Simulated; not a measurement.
**CHBFK (SMILES F[B]1[CH+][K-]1): density, localisation and related maps**

The calculation's input:

```
crystal:
  periodic: [false, false, false]
  atoms:
    - symbol: C
      position_ang: [-0.251639, -0.245955, 0.293526]
    - symbol: B
      position_ang: [-0.680920, 0.773669, 1.036487]
    - symbol: F
      position_ang: [-1.102344, 1.889476, 1.619046]
    - symbol: K
      position_ang: [-0.023406, 0.775927, -2.101235]
    - symbol: H
      position_ang: [0.041239, -1.274258, 0.211887]
basis:
  gaussian: {orbitals: def2-TZVPD}
output: {forces: true, orbitals: {seedname: orbitals}}
hamiltonian: {xc: {name: PBE0}}
```

Launched as:

```sh
dft run input.yaml --threads 2 --pin off --max-ram 4350MiB --events-out events.jsonl --progress --plain --runs-dir runs
```

Geometry: B3LYP-D3(BJ)/6-311G**.

These are results of an electronic-structure code, isolated molecule in a Gaussian basis; Kohn-Sham density functional theory, functional PBE0, not measurements.

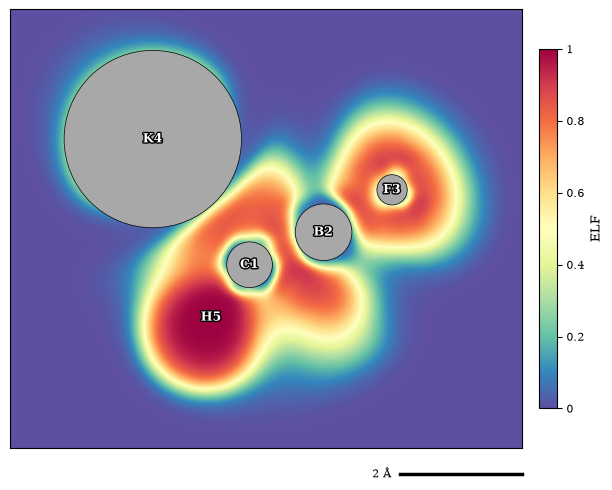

Figure 1. ELF on the molecular plane. Grey discs cover the atomic cores.

### Interpret the plot.

- The section cuts through C, B, F, K and H sites.
- B–F (1.33 Å): the ELF peaks at about 0.85 between the atoms: a polar covalent bond.
- C–B (1.33 Å): the ELF peaks at about 0.85 between the atoms, as expected for localised, covalent bonding.
- C–K (2.61 Å): the ELF peaks at about 0.85 in the valence shell of C, 0.8 Å from its nucleus, and is about 0.10 at the midpoint.
- K–B (3.21 Å): the ELF peaks at about 0.80 in the valence shell of B, 0.9 Å from its nucleus, and is about 0.40 at the midpoint.
- C–H (1.07 Å): the ELF climbs to about 1 towards the hydrogen, as it does in any bond to H (an ordinary covalent bond to hydrogen).
- The ELF also peaks beside F3, away from the bonds: lone-pair regions.

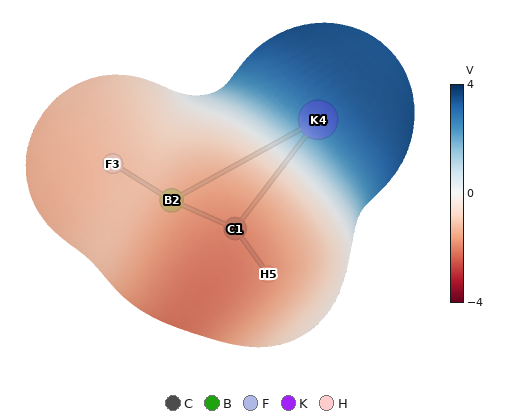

Figure 2. The molecular electrostatic potential painted on the density surface at 0.001 e/bohr³, seen across its widest extent; red is negative and blue positive.

### Which sites attract a positive test charge, and which a negative one?

A positive charge is drawn to the negative regions and a negative charge to the positive ones. The most negative region (about −2.2 V, or −51 kcal/mol for a unit charge) lies over the π face of C1, the most positive (about +3.5 V, or +81 kcal/mol for a unit charge) over K4.

### How polar is the molecule by this calculation?

Its dipole moment is 9.43 D.

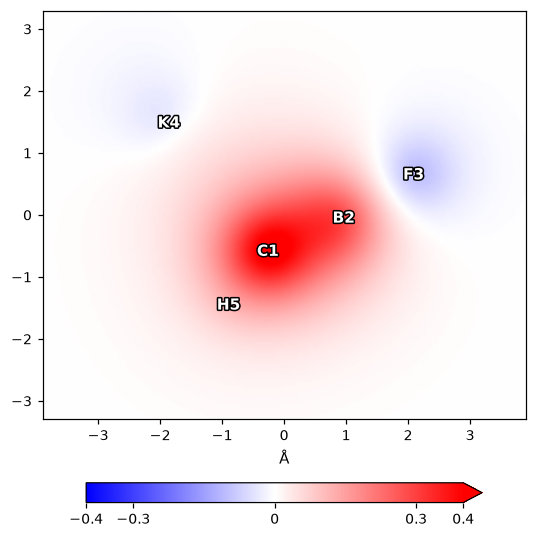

Figure 3. The HOMO on a plane 0.8 Å above the molecular plane (values in Å⁻³ᐟ²; the overall sign is arbitrary).

### Describe this orbital and give its energy.

By Hirshfeld shares it lies mainly on C1 (about 55 %) and B2 (about 30 %); it changes sign across the molecular plane (π type); π-bonding across C1–B2. Its energy is −4.42 eV.

The run behind this (5 atoms in its input) took 2.6 s of wall time on 2 threads of Arm Neoverse V2. The host was shared, and the program was a development build.
